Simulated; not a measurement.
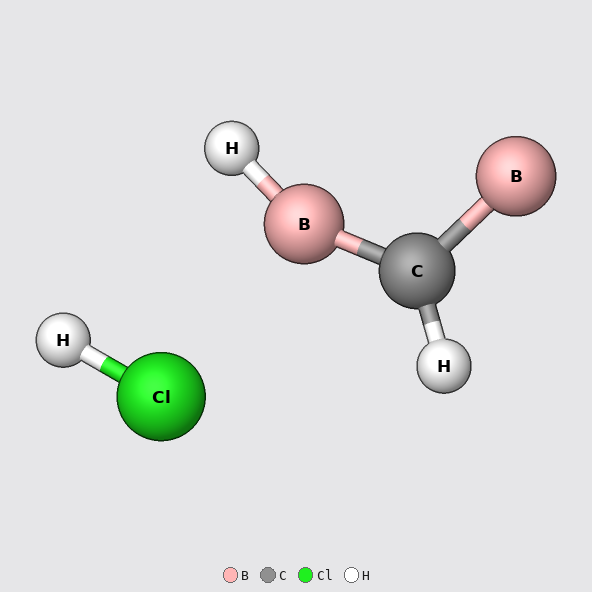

The computed structure is the end point of a PBE0-D4/def2-TZVP optimisation. No frequency run is at hand to confirm it as a minimum. Level of theory: RKS PBE0-D4/def2-TZVPP.

**What is the HOMO–LUMO gap?**

3.71 eV.

**Estimate the HOMO energy (Kohn–Sham orbital).**

−5.46 eV.

**What is the dispersion correction?**

−11.8 kJ/mol.

The PBE0-D4/def2-TZVPP run behind this (7 atoms in its input) took 1.6 s of wall time on 2 threads of Intel Xeon Platinum 8488C. The host was shared, and the program was a development build.
